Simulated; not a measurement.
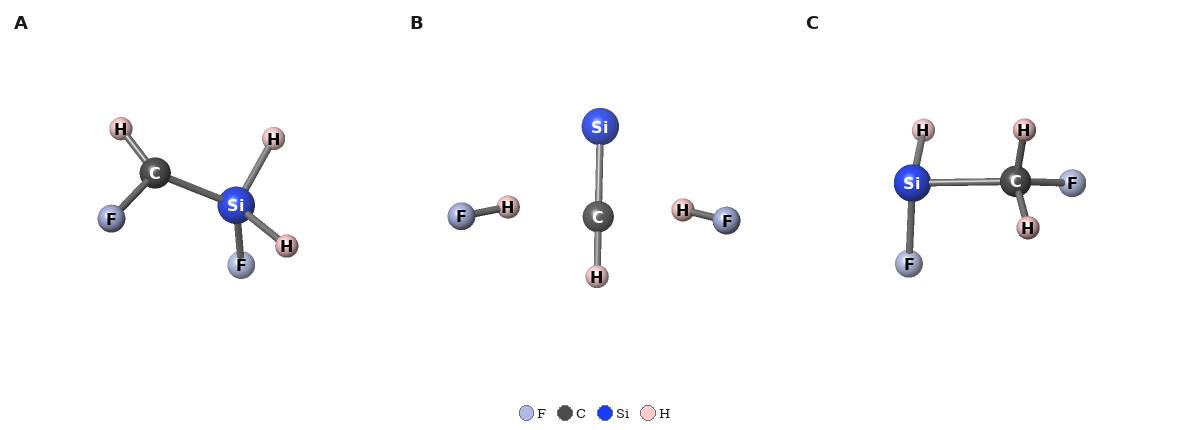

3 stationary structures of one formula. Charge −1, singlet. Geometries: PBE0-D4/def2-TZVPD. Electronic energies: RHF-CCSD(T) (frozen core)/def2-TZVPPD, without zero-point energy. No frequency run is at hand to confirm each as a minimum. Each is one conformer, not always the lowest.

### Rank them by energy, lowest first.

C is lowest (C1); A lies 10.6 kcal/mol above it (C1), B lies 33.6 kcal/mol above it (Cs).

Timing: 3 timed runs behind this (CCSD(T)/def2-TZVPPD; inputs of 7 atoms) needed 88 to 94 s of wall time each, on 2 threads of Arm Neoverse V2. The hosts were shared with other jobs. The program was a development build.
